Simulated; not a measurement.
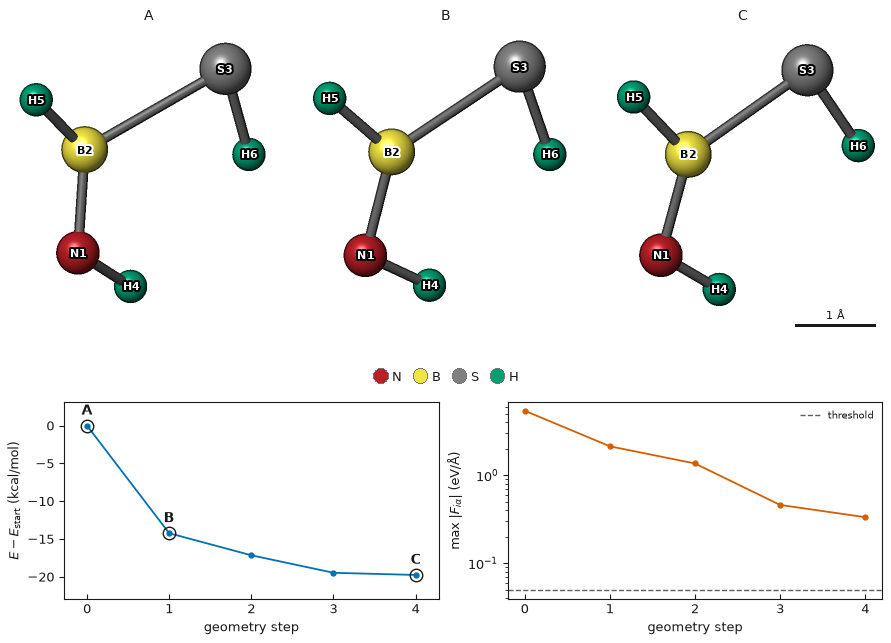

Frames of a relaxation of BNH$_{3}$S (charge −1), marked on the history of the run. The picture is a ball-and-stick view, seen at a tilt.

Method: RKS SPW92 (LDA)/def2-SVP.

The input:
```yaml
crystal:
  periodic: [false, false, false]
  atoms:
    - {symbol: N, position_ang: [-0.477149, -0.128432, -1.200421]}
    - {symbol: B, position_ang: [0.321007, -0.597025, -0.284946]}
    - {symbol: S, position_ang: [0.680316, 0.427114, 1.491847]}
    - {symbol: H, position_ang: [-1.406542, 0.441243, -0.711583]}
    - {symbol: H, position_ang: [1.334536, -1.217394, -0.583477]}
    - {symbol: H, position_ang: [-0.503182, 0.993142, 1.255857]}
basis:
  gaussian: {orbitals: def2-SVP}
total_charge: -1
hamiltonian: {xc: lda}
relax: {f_tol: 0.05, max_steps: 5, max_displacement: 0.2}
```

Run as
```bash
dft run in.yaml --threads 2 --pin off --events-out ev --progress --plain --max-ram 3481MiB
```

Q: Describe the path.

A: The relaxation stopped without meeting its thresholds, so the last structure isn't shown to be converged. It used up its limit of 5 steps. The atom that moves furthest after the best rigid fit is H6 (0.23 Å). By element the largest moves are H 0.23 Å, N 0.21 Å, B 0.17 Å, S 0.15 Å. Some distances before and after: B2–S3 2.082 → 1.907 Å, N1–H4 1.195 → 1.047 Å, N1–B2 1.302 → 1.354 Å, S3–H6 1.333 → 1.379 Å. Among the angles between lasting bonds that change: B2–S3–H6 84.5° → 98.0°, N1–B2–S3 121.9° → 130.6°, S3–B2–H5 108.3° → 106.2°. The energy falls by 19.8 kcal/mol in 4 geometry steps. The largest force component goes from 5.4 to 0.34 eV/Å. From step 0 to 1: N and B atoms move most (0.19 Å), energy −14.2 kcal/mol. From step 1 to 4: H6 moves most (0.19 Å), energy −5.52 kcal/mol.

Limits of the set-up: the basis has no diffuse functions, which an anion needs.

Time and hardware: the run behind this (6 atoms in its input) lasted 2.3 s of wall time on 2 threads of Arm Neoverse V2. The host was shared, so the time is rough. The program was a development build.
